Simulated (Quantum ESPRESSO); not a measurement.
# CdS, zinc blende or diamond type, strained in the (001) plane, stepped through biaxial strain in the plane, part 2 of 6

Aim: how the results for CdS, zinc blende or diamond type, strained in the (001) plane change with biaxial strain in the plane.

Quantum ESPRESSO 7.5; plane-wave DFT, PBE, GBRV ultrasoft pseudopotentials.

So far. Step 2 (Variable-cell relaxation of the reference):  The last row is no step: it is a fresh SCF in the final cell with a new plane-wave basis, +2 meV from the row before.

**3. Relaxing cell and ions, -4 %**

What the set-up leaves free in this member is relaxed.

The input, m0.relax.in:

```
&control
  prefix = 'm0.relax'
  outdir = './out'
  pseudo_dir = './pseudo'
  nstep = 40
  forc_conv_thr = 0.001
  calculation = 'vc-relax'
/
&system
  ibrav = 0
  nat = 4
  ntyp = 2
  ecutwfc = 50
  ecutrho = 250
  occupations = 'fixed'
/
&electrons
  conv_thr = 1e-10
  mixing_beta = 0.6
  electron_maxstep = 120
/
&ions
/
&cell
  cell_dofree = 'z'
  press_conv_thr = 0.3
/
ATOMIC_SPECIES
  Cd  112.4140  cd_pbe_v1.uspp.F.UPF
  S   32.0600  s_pbe_v1.4.uspp.F.UPF
CELL_PARAMETERS angstrom
  4.02030126144000 0.00000000000000 0.00000000000000
  0.00000000000000 4.02030126144000 0.00000000000000
  0.00000000000000 0.00000000000000 5.92164832000000
ATOMIC_POSITIONS crystal
  Cd  0.000000000000 0.000000000000 0.000000000000
  S   0.500000000000 0.000000000000 0.249999996600
  Cd  0.500000000000 0.500000000000 0.500000000000
  S   0.000000000000 0.500000000000 0.750000003400
K_POINTS automatic
  6 6 6 0 0 0
```

Launch:

```
OMP_NUM_THREADS=1 mpirun -n 4 pw.x -nk 4 -in m0.relax.in > m0.relax.out
```

What it wrote:

```text
[banner, memory and clock lines left out]
Program PWSCF v.7.5 starts
[citation notice left out]

[...]
Message from routine setup:
[...]
bravais-lattice index     =            0
     lattice parameter (alat)  =       7.5973  a.u.
     unit-cell volume          =     645.8868 (a.u.)^3
     number of atoms/cell      =            4
     number of atomic types    =            2
     number of electrons       =        36.00
     number of Kohn-Sham states=           18
     kinetic-energy cutoff     =      50.0000  Ry
     charge density cutoff     =     250.0000  Ry
     scf convergence threshold =      1.0E-10
     mixing beta               =       0.6000
     number of iterations used =            8  plain     mixing
     energy convergence thresh.=      1.0E-04
     force convergence thresh. =      1.0E-03
     press convergence thresh. =      3.0E-01
     Exchange-correlation=  SLA  PW   PBX  PBC
                           (   1   4   3   4   0   0   0)
     nstep                     =           40

[...]
PseudoPot. # 1 for Cd read from file:
     ./pseudo/cd_pbe_v1.uspp.F.UPF
     Pseudo is Ultrasoft + core correction, Zval = 12.0
     Generated by new atomic code, or converted to UPF format
     Using radial grid of  889 points,  6 beta functions with:
                l(1) =   0
                l(2) =   0
                l(3) =   1
                l(4) =   1
                l(5) =   2
                l(6) =   2
     Q(r) pseudized with  6 coefficients,  rinner =    1.000   1.000   1.000
                                                       1.000   1.000

     PseudoPot. # 2 for S  read from file:
     ./pseudo/s_pbe_v1.4.uspp.F.UPF
     Pseudo is Ultrasoft + core correction, Zval =  6.0
     Generated by new atomic code, or converted to UPF format
     Using radial grid of  907 points,  6 beta functions with:
                l(1) =   0
                l(2) =   0
                l(3) =   1
                l(4) =   1
                l(5) =   2
                l(6) =   2
     Q(r) pseudized with  8 coefficients,  rinner =    1.300   1.300   1.300
                                                       1.300   1.300

     atomic species   valence    mass     pseudopotential
     Cd               12.00   112.41400     Cd( 1.00)
     S                 6.00    32.06000     S ( 1.00)

      8 Sym. Ops. (no inversion) found

[...]
number of k points=    40
[...]
Dense  grid:    43081 G-vectors     FFT dimensions: (  40,  40,  60)

     Smooth grid:    30847 G-vectors     FFT dimensions: (  36,  36,  54)

     Check: negative core charge=   -0.000001

     Initial potential from superposition of free atoms

     starting charge      34.9998, renormalised to      36.0000

     negative rho (up, down):  4.316E-02 0.000E+00
     Starting wfcs are   26 randomized atomic wfcs

     per-process dynamical memory:    66.0 Mb

     Self-consistent Calculation

     iteration #  1     ecut=    50.00 Ry     beta= 0.60
     Davidson diagonalization with overlap
     ethr =  1.00E-02,  avg # of iterations =  1.6

     Threshold (ethr) on eigenvalues was too large:
     Diagonalizing with lowered threshold

     Davidson diagonalization with overlap
     ethr =  5.90E-04,  avg # of iterations =  2.0

     negative rho (up, down):  4.211E-02 0.000E+00

     total energy              =    -277.73382647 Ry
     estimated scf accuracy    <       0.22594664 Ry

     iteration #  2     ecut=    50.00 Ry     beta= 0.60
[...]
negative rho (up, down):  4.320E-02 0.000E+00

[...]
total energy              =    -277.81576173 Ry
     estimated scf accuracy    <       0.05342327 Ry

     iteration #  3     ecut=    50.00 Ry     beta= 0.60
[...]
negative rho (up, down):  4.385E-02 0.000E+00

[...]
total energy              =    -277.82221004 Ry
     estimated scf accuracy    <       0.00264938 Ry

     iteration #  4     ecut=    50.00 Ry     beta= 0.60
[...]
negative rho (up, down):  4.387E-02 0.000E+00

[...]
total energy              =    -277.82386613 Ry
     estimated scf accuracy    <       0.00235887 Ry

     iteration #  5     ecut=    50.00 Ry     beta= 0.60
[...]
negative rho (up, down):  4.392E-02 0.000E+00

[...]
total energy              =    -277.82351152 Ry
     estimated scf accuracy    <       0.00085476 Ry

     iteration #  6     ecut=    50.00 Ry     beta= 0.60
[...]
negative rho (up, down):  4.398E-02 0.000E+00

[...]
total energy              =    -277.82373680 Ry
     estimated scf accuracy    <       0.00000119 Ry

[...]
iteration # 11     ecut=    50.00 Ry     beta= 0.60
[...]
negative rho (up, down):  4.403E-02 0.000E+00

[...]
total energy              =    -277.82375915 Ry
     estimated scf accuracy    <          9.8E-10 Ry

     iteration # 12     ecut=    50.00 Ry     beta= 0.60
[...]
negative rho (up, down):  4.403E-02 0.000E+00

[...]
total energy              =    -277.82375915 Ry
     estimated scf accuracy    <          5.1E-09 Ry

     iteration # 13     ecut=    50.00 Ry     beta= 0.60
[...]
negative rho (up, down):  4.403E-02 0.000E+00

[...]
total energy              =    -277.82375915 Ry
     estimated scf accuracy    <          1.5E-10 Ry

     iteration # 14     ecut=    50.00 Ry     beta= 0.60
[...]
negative rho (up, down):  4.403E-02 0.000E+00

[...]
End of self-consistent calculation

          k = 0.0000 0.0000 0.0000 (  3881 PWs)   bands (ev):

    -6.5172  -5.9176  -1.7708  -1.7428  -1.7428  -1.5159  -1.3641  -1.3641
    -1.2318  -1.2119  -1.1285  -0.8077   1.8037   4.1887   4.1887   6.0112
     6.1496   6.1496

          k = 0.0000 0.0000 0.1132 (  3853 PWs)   bands (ev):

    -6.4774  -5.9574  -1.7522  -1.7211  -1.7211  -1.5103  -1.3940  -1.3940
    -1.2410  -1.2062  -1.1341  -0.9364   2.0838   4.3023   4.3023   5.4325
     5.9878   5.9878

[...]
highest occupied level (ev):     6.1496

!    total energy              =    -277.82375915 Ry
     estimated scf accuracy    <          6.1E-11 Ry

     The total energy is the sum of the following terms:
     one-electron contribution =     -73.41855990 Ry
     hartree contribution      =      64.21297617 Ry
     xc contribution           =     -95.82289587 Ry
     ewald contribution        =    -172.79527956 Ry

     convergence has been achieved in  14 iterations

     negative rho (up, down):  4.403E-02 0.000E+00

     Forces acting on atoms (cartesian axes, Ry/au):

     atom    1 type  1   force =     0.00000000    0.00000000    0.00000000
     atom    2 type  2   force =     0.00000000    0.00000000   -0.00000002
     atom    3 type  1   force =     0.00000000    0.00000000    0.00000000
     atom    4 type  2   force =     0.00000000    0.00000000    0.00000002

     Total force =     0.000000     Total SCF correction =     0.000001
     SCF correction compared to forces is large: reduce conv_thr to get better values

     Computing stress (Cartesian axis) and pressure

     negative rho (up, down):  4.403E-02 0.000E+00
          total   stress  (Ry/bohr**3)                   (kbar)     P=       53.64
   0.00037905   0.00000000   0.00000000           55.76        0.00        0.00
   0.00000000   0.00037905   0.00000000            0.00       55.76        0.00
   0.00000000   0.00000000   0.00033581            0.00        0.00       49.40

     BFGS Geometry Optimization
     Energy error            =      1.8E-03 Ry
     Gradient error          =      2.1E-08 Ry/Bohr
     Cell gradient error     =      4.9E+01 kbar

     number of scf cycles    =   1
     number of bfgs steps    =   0

     enthalpy           new  =    -277.8237591512 Ry

     new trust radius        =       0.0426717048 bohr
     new conv_thr            =            1.0E-10 Ry

     new unit-cell volume =    651.30916 a.u.^3 (    96.51406 Ang^3 )
     density =      4.97139 g/cm^3

CELL_PARAMETERS (angstrom)
   4.020301261   0.000000000   0.000000000
   0.000000000   4.020301261   0.000000000
   0.000000000   0.000000000   5.971361827

ATOMIC_POSITIONS (crystal)
Cd               0.0000000000        0.0000000000        0.0000000000
S                0.5000000000        0.0000000000        0.2499999948
Cd               0.5000000000        0.5000000000        0.5000000000
S                0.0000000000        0.5000000000        0.7500000052

[...]
NEW-OLD atomic charge density approx. for the potential
     New effective cutoffs (rho, wfc):  249.96   49.99

     Check: negative core charge=   -0.000001

     negative rho (up, down):  4.381E-02 0.000E+00

     per-process dynamical memory:    93.2 Mb

[...]
!    total energy              =    -277.82544310 Ry
[...]
Total force =     0.000000     Total SCF correction =     0.000000
[...]
number of bfgs steps    =   1
[...]
WARNING: bfgs curvature condition failed, Theta= 0.941
     new trust radius        =       0.0637405586 bohr
[...]
!    total energy              =    -277.82746206 Ry
[...]
Total force =     0.000000     Total SCF correction =     0.000000
[...]
number of bfgs steps    =   2
[...]
new trust radius        =       0.0950193785 bohr
[...]
!    total energy              =    -277.82937693 Ry
[...]
Total force =     0.000000     Total SCF correction =     0.000000
[...]
number of bfgs steps    =   3
[...]
new trust radius        =       0.0897701740 bohr
[...]
!    total energy              =    -277.82999098 Ry
[...]
Total force =     0.000000     Total SCF correction =     0.000000
[...]
number of bfgs steps    =   4
[...]
new trust radius        =       0.0025619398 bohr
[...]
!    total energy              =    -277.82999147 Ry
[...]
Total force =     0.000000     Total SCF correction =     0.000000
[...]
Self-consistent Calculation

     iteration #  1     ecut=    50.00 Ry     beta= 0.60
     Davidson diagonalization with overlap
     ethr =  1.00E-06,  avg # of iterations = 11.8

     negative rho (up, down):  4.046E-02 0.000E+00

     total energy              =    -277.73784138 Ry
     estimated scf accuracy    <       0.23424350 Ry

[...]
iteration # 16     ecut=    50.00 Ry     beta= 0.60
[...]
negative rho (up, down):  4.210E-02 0.000E+00

[...]
End of self-consistent calculation

          k = 0.0000 0.0000 0.0000 (  4059 PWs)   bands (ev):

    -6.8850  -6.3749  -2.3151  -2.2482  -2.2482  -2.0365  -1.9437  -1.9437
    -1.8465  -1.8142  -1.7590  -1.5427   1.1197   3.8127   3.8127   5.1190
     5.4665   5.4665

          k = 0.0000 0.0000 0.1069 (  4063 PWs)   bands (ev):

    -6.8517  -6.4096  -2.2957  -2.2301  -2.2301  -2.0320  -1.9669  -1.9669
    -1.8546  -1.8105  -1.7627  -1.6414   1.3635   3.9078   3.9078   4.5608
     5.3307   5.3307

[...]
-6.4649  -6.4649  -2.1589  -2.1589  -2.0973  -2.0973  -1.8
```

Wall time 3.8 min (4 MPI ranks of Intel Xeon Platinum 8259CL at 2.50GHz (Skylake/Cascade Lake), shared host); peak memory 0.51 GiB; 15 min of CPU time.

Relaxation path:

| step | energy less that of the first step (eV) | largest force (eV/Å) | volume (Å³) |
| --- | --- | --- | --- |
| 1 | 0.0000 | 0.0000 | 95.71 |
| 2 | -0.0229 | 0.0000 | 96.51 |
| 3 | -0.0504 | 0.0000 | 97.72 |
| 4 | -0.0764 | 0.0000 | 99.53 |
| 5 | -0.0848 | 0.0000 | 101.25 |
| 6 | -0.0848 | 0.0000 | 101.30 |
| 7 | -0.0934 | 0.0000 | 101.30 |

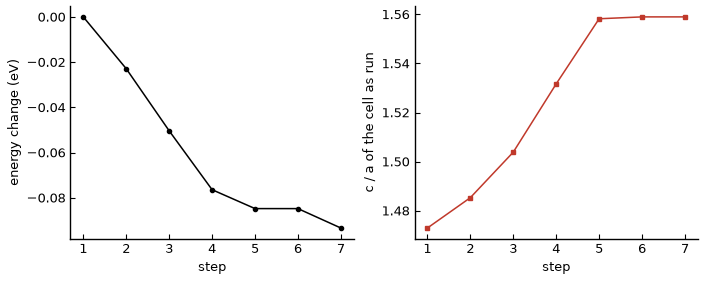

Energy and cell shape along the relaxation.

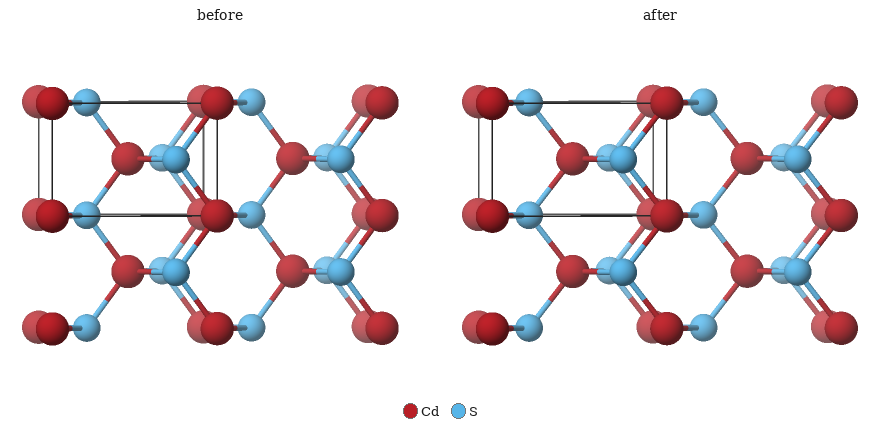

Before and after, at one scale.

| conventional cell, symmetrised | before | after | change |
| --- | --- | --- | --- |
| a (Å) | 4.020 | 4.020 | -0.0 % |
| b (Å) | 4.020 | 4.020 | -0.0 % |
| c (Å) | 5.922 | 6.268 | +5.8 % |
| volume (Å³/atom) | 23.93 | 25.33 | +5.8 % |

The relaxed structure:

```cif
data_structure
_symmetry_space_group_name_H-M 'P 1'
_symmetry_Int_Tables_number 1
_cell_length_a 4.0203
_cell_length_b 4.0203
_cell_length_c 6.2675
_cell_angle_alpha 90.000
_cell_angle_beta 90.000
_cell_angle_gamma 90.000
_cell_volume 101.30
loop_
_atom_site_label
_atom_site_type_symbol
_atom_site_fract_x
_atom_site_fract_y
_atom_site_fract_z
_atom_site_occupancy
Cd1 Cd 0.00000 0.00000 0.00000 1
S2 S 0.50000 0.00000 0.25000 1
Cd3 Cd 0.50000 0.50000 0.50000 1
S4 S 0.00000 0.50000 0.75000 1
```

 The last row is no step: it is a fresh SCF in the final cell with a new plane-wave basis, -9 meV from the row before.

Numbers from this step:

| Property | Result |
| --- | --- |
| free energy | -3780.0782 eV |
| valence top, on the run's zero | 5.466 eV |

**4. SCF with pw.x, -4 %**

The self-consistent run of this member.

The input, m0.scf.in:

```
&control
  prefix = 'm0.scf'
  outdir = './out'
  pseudo_dir = './pseudo'
  calculation = 'scf'
  tprnfor = .true.
/
&system
  ibrav = 0
  nat = 4
  ntyp = 2
  ecutwfc = 40
  ecutrho = 200
  occupations = 'fixed'
  nbnd = 22
/
&electrons
  conv_thr = 1e-09
  mixing_beta = 0.6
  electron_maxstep = 120
/
ATOMIC_SPECIES
  Cd  112.4140  cd_pbe_v1.uspp.F.UPF
  S   32.0600  s_pbe_v1.4.uspp.F.UPF
CELL_PARAMETERS angstrom
  4.02030126100000 0.00000000000000 0.00000000000000
  0.00000000000000 4.02030126100000 0.00000000000000
  0.00000000000000 0.00000000000000 6.26750655200000
ATOMIC_POSITIONS crystal
  Cd  0.000000000000 0.000000000000 0.000000000000
  S   0.500000000000 0.000000000000 0.250000000800
  Cd  0.500000000000 0.500000000000 0.500000000000
  S   0.000000000000 0.500000000000 0.749999999200
K_POINTS automatic
  6 6 6 0 0 0
```

Launch:

```
OMP_NUM_THREADS=1 mpirun -n 4 pw.x -nk 4 -in m0.scf.in > m0.scf.out
```

What it wrote:

```text
[banner, memory and clock lines left out]
Program PWSCF v.7.5 starts
[citation notice left out]

[...]
Message from routine setup:
[...]
bravais-lattice index     =            0
     lattice parameter (alat)  =       7.5973  a.u.
     unit-cell volume          =     683.6103 (a.u.)^3
     number of atoms/cell      =            4
     number of atomic types    =            2
     number of electrons       =        36.00
     number of Kohn-Sham states=           22
     kinetic-energy cutoff     =      40.0000  Ry
     charge density cutoff     =     200.0000  Ry
     scf convergence threshold =      1.0E-09
     mixing beta               =       0.6000
     number of iterations used =            8  plain     mixing
     Exchange-correlation=  SLA  PW   PBX  PBC
                           (   1   4   3   4   0   0   0)

[...]
PseudoPot. # 1 for Cd read from file:
     ./pseudo/cd_pbe_v1.uspp.F.UPF
     Pseudo is Ultrasoft + core correction, Zval = 12.0
     Generated by new atomic code, or converted to UPF format
     Using radial grid of  889 points,  6 beta functions with:
                l(1) =   0
                l(2) =   0
                l(3) =   1
                l(4) =   1
                l(5) =   2
                l(6) =   2
     Q(r) pseudized with  6 coefficients,  rinner =    1.000   1.000   1.000
                                                       1.000   1.000

     PseudoPot. # 2 for S  read from file:
     ./pseudo/s_pbe_v1.4.uspp.F.UPF
     Pseudo is Ultrasoft + core correction, Zval =  6.0
     Generated by new atomic code, or converted to UPF format
     Using radial grid of  907 points,  6 beta functions with:
                l(1) =   0
                l(2) =   0
                l(3) =   1
                l(4) =   1
                l(5) =   2
                l(6) =   2
     Q(r) pseudized with  8 coefficients,  rinner =    1.300   1.300   1.300
                                                       1.300   1.300

     atomic species   valence    mass     pseudopotential
     Cd               12.00   112.41400     Cd( 1.00)
     S                 6.00    32.06000     S ( 1.00)

      8 Sym. Ops. (no inversion) found

[...]
number of k points=    40
[...]
Dense  grid:    32633 G-vectors     FFT dimensions: (  36,  36,  54)

     Smooth grid:    23395 G-vectors     FFT dimensions: (  32,  32,  48)

     Check: negative core charge=   -0.000002

     Initial potential from superposition of free atoms

     starting charge      34.9998, renormalised to      36.0000

     negative rho (up, down):  4.152E-02 0.000E+00
     Starting wfcs are   26 randomized atomic wfcs

     per-process dynamical memory:    49.4 Mb

     Self-consistent Calculation

     iteration #  1     ecut=    40.00 Ry     beta= 0.60
     Davidson diagonalization with overlap
     ethr =  1.00E-02,  avg # of iterations =  3.0

     Threshold (ethr) on eigenvalues was too large:
     Diagonalizing with lowered threshold

     Davidson diagonalization with overlap
     ethr =  6.07E-04,  avg # of iterations =  2.0

     negative rho (up, down):  4.017E-02 0.000E+00

     total energy              =    -277.74222679 Ry
     estimated scf accuracy    <       0.22308491 Ry

     iteration #  2     ecut=    40.00 Ry     beta= 0.60
[...]
negative rho (up, down):  4.098E-02 0.000E+00

[...]
total energy              =    -277.81791404 Ry
     estimated scf accuracy    <       0.06128848 Ry

     iteration #  3     ecut=    40.00 Ry     beta= 0.60
[...]
negative rho (up, down):  4.131E-02 0.000E+00

[...]
total energy              =    -277.82828510 Ry
     estimated scf accuracy    <       0.00169375 Ry

     iteration #  4     ecut=    40.00 Ry     beta= 0.60
[...]
negative rho (up, down):  4.131E-02 0.000E+00

[...]
total energy              =    -277.82871529 Ry
     estimated scf accuracy    <       0.00026882 Ry

     iteration #  5     ecut=    40.00 Ry     beta= 0.60
[...]
negative rho (up, down):  4.137E-02 0.000E+00

[...]
total energy              =    -277.82879992 Ry
     estimated scf accuracy    <       0.00002483 Ry

     iteration #  6     ecut=    40.00 Ry     beta= 0.60
[...]
negative rho (up, down):  4.139E-02 0.000E+00

[...]
total energy              =    -277.82881399 Ry
     estimated scf accuracy    <       0.00001152 Ry

     iteration #  7     ecut=    40.00 Ry     beta= 0.60
[...]
negative rho (up, down):  4.139E-02 0.000E+00

[...]
total energy              =    -277.82881798 Ry
     estimated scf accuracy    <       0.00000016 Ry

     iteration #  8     ecut=    40.00 Ry     beta= 0.60
[...]
negative rho (up, down):  4.139E-02 0.000E+00

[...]
total energy              =    -277.82881843 Ry
     estimated scf accuracy    <       0.00000018 Ry

     iteration #  9     ecut=    40.00 Ry     beta= 0.60
[...]
negative rho (up, down):  4.139E-02 0.000E+00

[...]
total energy              =    -277.82881836 Ry
     estimated scf accuracy    <       0.00000010 Ry

     iteration # 10     ecut=    40.00 Ry     beta= 0.60
[...]
negative rho (up, down):  4.139E-02 0.000E+00

[...]
total energy              =    -277.82881840 Ry
     estimated scf accuracy    <       0.00000004 Ry

     iteration # 11     ecut=    40.00 Ry     beta= 0.60
[...]
negative rho (up, down):  4.139E-02 0.000E+00

[...]
End of self-consistent calculation

          k = 0.0000 0.0000 0.0000 (  2919 PWs)   bands (ev):

    -6.8848  -6.3747  -2.3150  -2.2481  -2.2481  -2.0357  -1.9432  -1.9432
    -1.8461  -1.8136  -1.7581  -1.5421   1.1197   3.8128   3.8128   5.1190
     5.4666   5.4666   6.4012   9.2189  10.1866  11.9256

          k = 0.0000 0.0000 0.1069 (  2912 PWs)   bands (ev):

    -6.8515  -6.4094  -2.2956  -2.2300  -2.2300  -2.0314  -1.9664  -1.9664
    -1.8540  -1.8100  -1.7618  -1.6407   1.3636   3.9080   3.9080   4.5609
     5.3309   5.3309   6.9852   9.2579  10.1824  11.6427

[...]
highest occupied, lowest unoccupied level (ev):     5.4666    6.4012

!    total energy              =    -277.82881840 Ry
     estimated scf accuracy    <          7.0E-10 Ry

     The total energy is the sum of the following terms:
     one-electron contribution =     -78.17738683 Ry
     hartree contribution      =      65.78029171 Ry
     xc contribution           =     -95.71577415 Ry
     ewald contribution        =    -169.71594913 Ry

     convergence has been achieved in  11 iterations

     negative rho (up, down):  4.139E-02 0.000E+00

     Forces acting on atoms (cartesian axes, Ry/au):

     atom    1 type  1   force =     0.00000000    0.00000000    0.00000000
     atom    2 type  2   force =     0.00000000    0.00000000   -0.00000026
     atom    3 type  1   force =     0.00000000    0.00000000    0.00000000
     atom    4 type  2   force =     0.00000000    0.00000000    0.00000026

     Total force =     0.000000     Total SCF correction =     0.000002
     SCF correction compared to forces is large: reduce conv_thr to get better values

[...]
```

Wall time 24 s (4 MPI ranks); peak memory 0.4 GiB.

Read from the output:

```
free energy                          : -3780.0536 eV
valence top, on the run's zero       : 5.467 eV
conduction bottom, on the run's zero : 6.401 eV
gap by band count                    : 0.9346 eV
```

[end of part 2 of 6]

[Logs are printed without paths, hosts, clocks, repeated set-up lines and the standing remarks that a program may print on its own settings, such as how far it seeks lower states.]

[Hosts, paths, dates, database ids (printed as entryN), source tags and the programs' standing remarks are cut or masked in the printed files.]

[Maps of the electrostatic potential energy from the unnamed code leave out the sawtooth potential of an applied field or a dipole correction, so their vacuum need not be flat; planar profiles and work functions include it.]
